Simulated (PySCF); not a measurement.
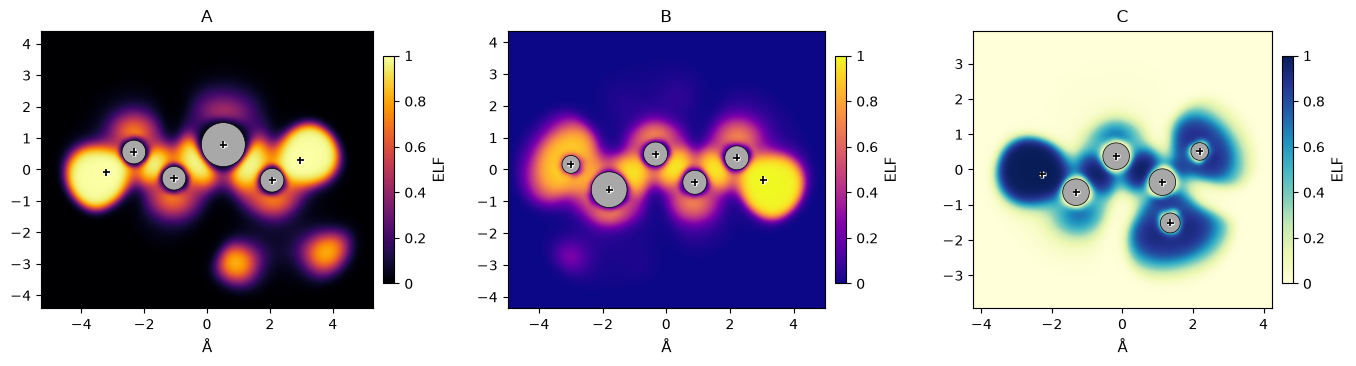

The ELF of 3 systems, each on a plane through atoms (crosses mark nuclei in the plane; grey discs cover the cores).

These are results of PySCF, PBE0/pcSseg-1, SCF density, gas phase, non-relativistic, not measurements.

System 1: C₆H₁₄O₂S, the plane of atoms C2, C1 and H12. Geometry: GFN2-xTB.

```xyz
23

C    -2.3065    0.9623   -0.0380
C    -0.8102    0.9230   -0.3393
C    -0.1515   -0.4089   -0.0150
C    -0.7284   -1.5739   -0.8003
C    -0.0529   -0.7191    1.4651
S     1.5820   -0.3064   -0.6627
C     2.4496    1.0310    0.2317
O     1.5321    0.0734   -2.0502
O     2.2623   -1.5337   -0.3395
H    -2.8444    0.2334   -0.6364
H    -2.4950    0.7590    1.0131
H    -2.7021    1.9479   -0.2696
H    -0.3207    1.7126    0.2355
H    -0.6432    1.1270   -1.3989
H    -1.7337   -1.8203   -0.4658
H    -0.0885   -2.4435   -0.6661
H    -0.7488   -1.3278   -1.8594
H    -0.9992   -1.1019    1.8430
H     0.7094   -1.4809    1.6164
H     0.2109    0.1653    2.0411
H     3.4685    1.0198   -0.1345
H     1.9773    1.9750   -0.0019
H     2.4281    0.8138    1.2905
```

System 2: C₃H₁₁FSi₂, the plane of atoms C2, Si3 and C4. Geometry: GFN2-xTB.

```yaml
atoms:
  - { symbol: C, position_ang: [2.6994, -0.1372, -0.3256] }
  - { symbol: C, position_ang: [1.2778, 0.3850, -0.1498] }
  - { symbol: Si, position_ang: [0.1130, -0.9116, 0.6022] }
  - { symbol: C, position_ang: [-1.6386, -0.1555, 0.8147] }
  - { symbol: F, position_ang: [-1.5593, 0.8197, 1.8232] }
  - { symbol: Si, position_ang: [-2.4823, 0.6525, -0.7028] }
  - { symbol: H, position_ang: [3.3473, 0.6293, -0.7478] }
  - { symbol: H, position_ang: [2.7109, -0.9976, -0.9907] }
  - { symbol: H, position_ang: [3.1174, -0.4458, 0.6297] }
  - { symbol: H, position_ang: [0.8965, 0.7079, -1.1209] }
  - { symbol: H, position_ang: [1.3010, 1.2733, 0.4846] }
  - { symbol: H, position_ang: [-0.0278, -2.0769, -0.2806] }
  - { symbol: H, position_ang: [0.5921, -1.3311, 1.9237] }
  - { symbol: H, position_ang: [-2.2988, -0.9247, 1.2290] }
  - { symbol: H, position_ang: [-1.6846, 1.8021, -1.1259] }
  - { symbol: H, position_ang: [-3.8254, 1.0903, -0.3230] }
  - { symbol: H, position_ang: [-2.5455, -0.3677, -1.7500] }
```

System 3: C₅H₉FO (pivaloyl fluoride), the plane of atoms C2, C5 and O6. Geometry: GFN2-xTB.

```yaml
atoms:
  - { symbol: C, position_ang: [0.1340, 1.3019, -0.8050] }
  - { symbol: C, position_ang: [-0.0570, 0.0395, 0.0348] }
  - { symbol: C, position_ang: [-0.4380, -1.1516, -0.8546] }
  - { symbol: C, position_ang: [1.2162, -0.2817, 0.8293] }
  - { symbol: C, position_ang: [-1.1765, 0.2731, 1.0117] }
  - { symbol: O, position_ang: [-1.8578, 1.2214, 1.1777] }
  - { symbol: F, position_ang: [-1.3864, -0.8275, 1.7998] }
  - { symbol: H, position_ang: [0.3892, 2.1471, -0.1707] }
  - { symbol: H, position_ang: [0.9333, 1.1510, -1.5255] }
  - { symbol: H, position_ang: [-0.7801, 1.5445, -1.3410] }
  - { symbol: H, position_ang: [0.3678, -1.3509, -1.5566] }
  - { symbol: H, position_ang: [-1.3432, -0.9358, -1.4181] }
  - { symbol: H, position_ang: [-0.6063, -2.0429, -0.2548] }
  - { symbol: H, position_ang: [1.4771, 0.5468, 1.4843] }
  - { symbol: H, position_ang: [1.0786, -1.1743, 1.4348] }
  - { symbol: H, position_ang: [2.0417, -0.4518, 0.1424] }
```

### Which map belongs to which system?

Panel A is system 2, C₃H₁₁FSi₂: the plane holds C, Si and H. C–C (1.52 Å): the ELF peaks at about 0.95 between the atoms; localised, covalent bonding. Panel B is system 1, C₆H₁₄O₂S: the plane holds C, S, O and H. S–O (1.44 Å): the ELF peaks at about 0.80 between the atoms (a short, strongly polar bond). Panel C is system 3, C₅H₉FO: the plane holds C, O, F and H. C–O (1.18 Å): the ELF peaks at about 0.85 between the atoms: a short, multiple covalent bond.

Run times: 3 timed runs behind this (PBE0/pcSseg-1 NMR shielding; inputs of 16 to 23 atoms) took 20 to 43 s of wall time each, on one thread (processor not recorded).
